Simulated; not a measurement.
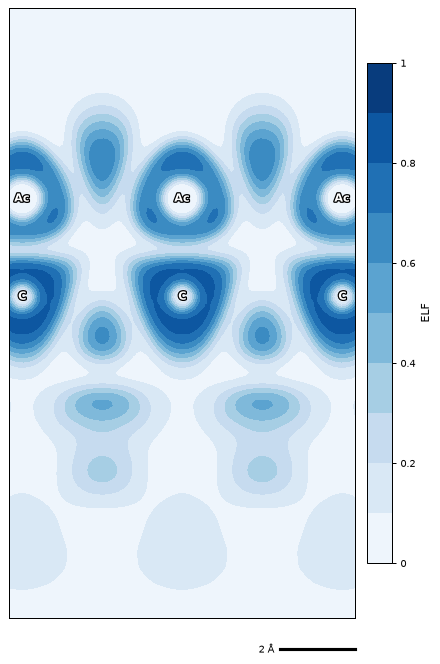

The picture shows: AcC (slab). ELF on the (100) plane of the calculation cell, a cut from vacuum to vacuum.

Built by placing these elements on a known structure type; not relaxed (largest force 1.0 eV/Å); computed without spin polarisation.

Level of theory: DFT PBE, scalar-relativistic, plane waves, PAW.

Input file:

```
crystal:
  lattice:
    - [4.2552739298, 0.0, 0.0]
    - [-2.1276369649, 3.6851753233, 0.0]
    - [0.0, 0.0, 22.8174373829]
  atoms:
    - { symbol: Ac, position: [0.3333333333, 0.6666666667, 0.3286959826] }
    - { symbol: C, position: [0.6666666667, 0.3333333333, 0.366763542] }
    - { symbol: Ac, position: [0.6666666667, 0.3333333333, 0.4809662203] }
    - { symbol: C, position: [0.0, 0.0, 0.5190337797] }
    - { symbol: Ac, position: [0.0, 0.0, 0.633236458] }
    - { symbol: C, position: [0.3333333333, 0.6666666667, 0.6713040174] }
basis:
  ecutwfc: 600
  ecutrho_ratio: 5
kpoints:
  mp_grid: { grid: [9, 9, 1] }
hamiltonian:
  xc: pbe
scf:
  occupations: { method: gaussian, width: 0.1 }
output:
  forces: true
  eigenvalues: true
  write_density: true
  write_potential: true
  elf: true
  volumetric_format: npy
efield:
  axis: 3
  dipole_correction: true
  ramp_width: 0.04
```

Launched as:

```sh
dft run input.yaml --threads 2 --pin off --max-ram 5632MiB --backend cpu --events-out ev --progress --plain --runs-dir out
```

### Read the bonding off the picture.

- Atoms in the plane: C and Ac.
- Ac–C (2.61 Å): the ELF peaks at about 0.80 in the valence shell of C, 0.7 Å from its nucleus, and drops to about 0.25 between the two atoms: no shared electron pair shows on this line.
- The features right at Ac lie inside the PAW spheres, where the map follows smoothed inner orbitals and isn't to be read closely.

### Does the calculation make it a metal, or give it a gap?

It is metallic or semimetallic at this level of theory: no gap opens.

Timing: the PBE single point behind this (6 atoms in its input) needed 52 s on 2 threads of Arm Neoverse V2, with a peak memory of 1.3 GiB. The host was shared, so the time is rough. The program was a development build.
